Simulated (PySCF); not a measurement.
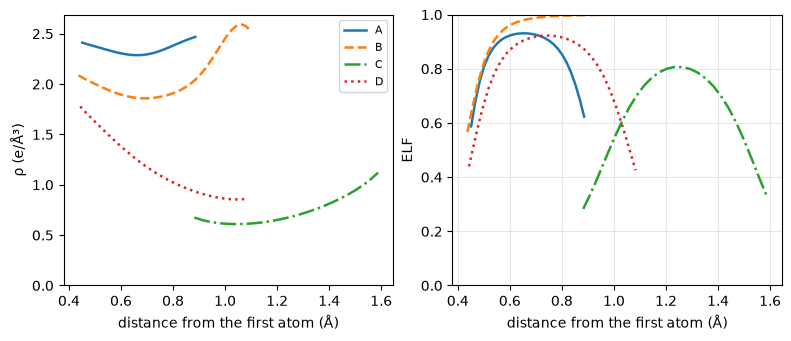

Figure. C$_{3}$H$_{10}$Ge$_{2}$Se (SMILES C=C[CH2][GeH2][Se][GeH3]). Total electron density and electron localisation function along straight lines between neighbouring atoms. The curves leave out the atomic cores.

Geometry: PBE0-D3(BJ)/def2-SVP.

Theory: CAM-B3LYP/def2-SVPD, SCF density, gas phase (PySCF).

```yaml
atoms:
  - { symbol: C, position_ang: [-3.2338, 0.3978, 0.0861] }
  - { symbol: C, position_ang: [-1.9941, 0.2240, 0.5546] }
  - { symbol: C, position_ang: [-0.9019, -0.5066, -0.1458] }
  - { symbol: Ge, position_ang: [0.3065, 0.7808, -1.0187] }
  - { symbol: Se, position_ang: [2.1395, -0.3143, -2.0280] }
  - { symbol: Ge, position_ang: [3.3262, -0.7297, -0.0404] }
  - { symbol: H, position_ang: [-3.9754, 0.9771, 0.6415] }
  - { symbol: H, position_ang: [-3.5515, -0.0368, -0.8675] }
  - { symbol: H, position_ang: [-1.7273, 0.6856, 1.5141] }
  - { symbol: H, position_ang: [-0.2969, -1.1131, 0.5462] }
  - { symbol: H, position_ang: [-1.2849, -1.1707, -0.9356] }
  - { symbol: H, position_ang: [-0.4296, 1.4946, -2.1660] }
  - { symbol: H, position_ang: [0.8302, 1.8051, 0.0095] }
  - { symbol: H, position_ang: [4.6629, -1.3549, -0.4693] }
  - { symbol: H, position_ang: [2.5546, -1.7091, 0.8661] }
  - { symbol: H, position_ang: [3.5604, 0.5879, 0.7210] }
```

**Which curve belongs to which contact (C–C, C–Ge, C–H and Ge–Se)? The first atom named is at distance zero.**

Curve A: C–C (1.34 Å): the density is about 2.3 e/Å³ at the midpoint; the ELF peaks at about 0.95 between the atoms (a short, multiple covalent bond). Curve B: C–H (1.09 Å): ρ is about 1.9 e/Å³ halfway; the ELF climbs to about 1 towards the hydrogen, as it does in any bond to H: a covalent bond by its length. Curve C: Ge–Se (2.35 Å): ρ is about 0.64 e/Å³ halfway; the ELF peaks at about 0.80 in the valence shell of Se, 1.1 Å from its nucleus, and is about 0.80 at the midpoint. Curve D: C–Ge (1.97 Å): the density is about 0.87 e/Å³ at the midpoint; the ELF peaks at about 0.90 in the valence shell of C, 0.7 Å from its nucleus, and is about 0.70 at the midpoint.

Run time: the TDDFT CAM-B3LYP/def2-SVPD run behind this (16 atoms in its input) needed 6.1 min on one thread (processor not recorded).
